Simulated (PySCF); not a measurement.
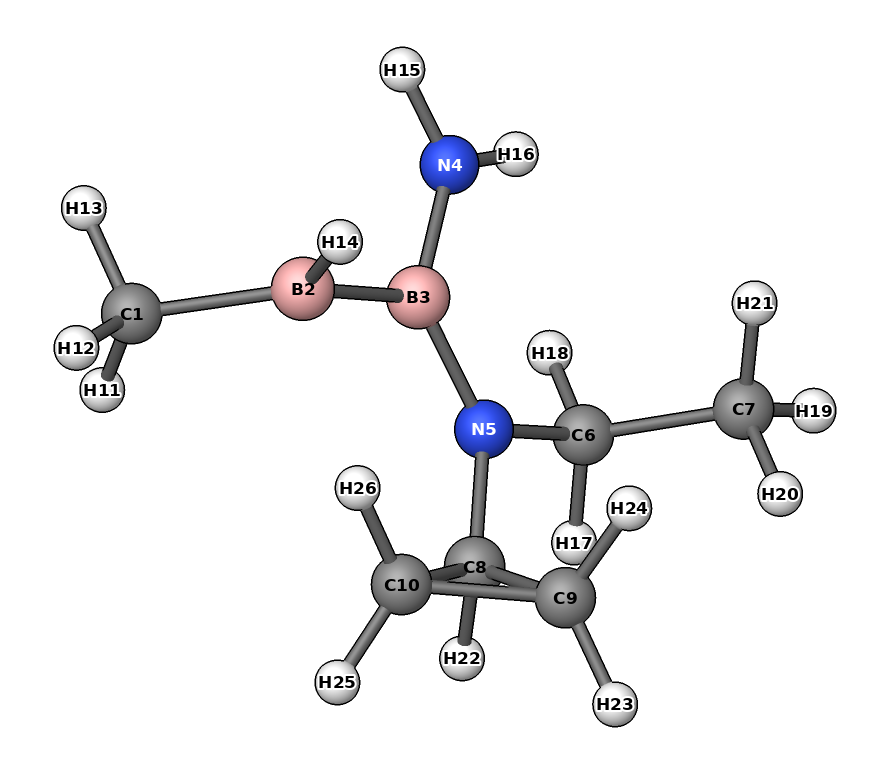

The questions are on Mulliken charges. The geometry was computed by an optimisation with GFN2-xTB. No frequency run is at hand to confirm it as a minimum. Level of theory: PBE0/pcSseg-1, gas phase (PySCF 2.14.0).

Give the Mulliken charges atom by atom.

```
atom  value (e)
  C1      −0.49
  B2      −0.11
  B3       0.49
  N4      −0.50
  N5      −0.62
  C6      −0.07
  C7      −0.27
  C8      −0.02
  C9      −0.19
 C10      −0.23
 H11       0.12
 H12       0.12
 H13       0.13
 H14       0.07
 H15       0.18
 H16       0.17
 H17       0.11
 H18       0.10
 H19       0.11
 H20       0.12
 H21       0.11
 H22       0.11
 H23       0.12
 H24       0.13
 H25       0.13
 H26       0.17
```

Mulliken values depend strongly on the basis set and can even reverse the polarity of a bond. The geometry is semi-empirical. Around B such bond lengths and angles can be off by a tenth of an ångström or more and by several degrees, and values that hang on the shape move with them.

Run time: the PBE0/pcSseg-1 NMR shielding run behind this (26 atoms in its input) took 1.8 min on one thread of Arm Neoverse N1, with a peak memory of 1.1 GiB. The host was shared with other jobs, which can slow a run.
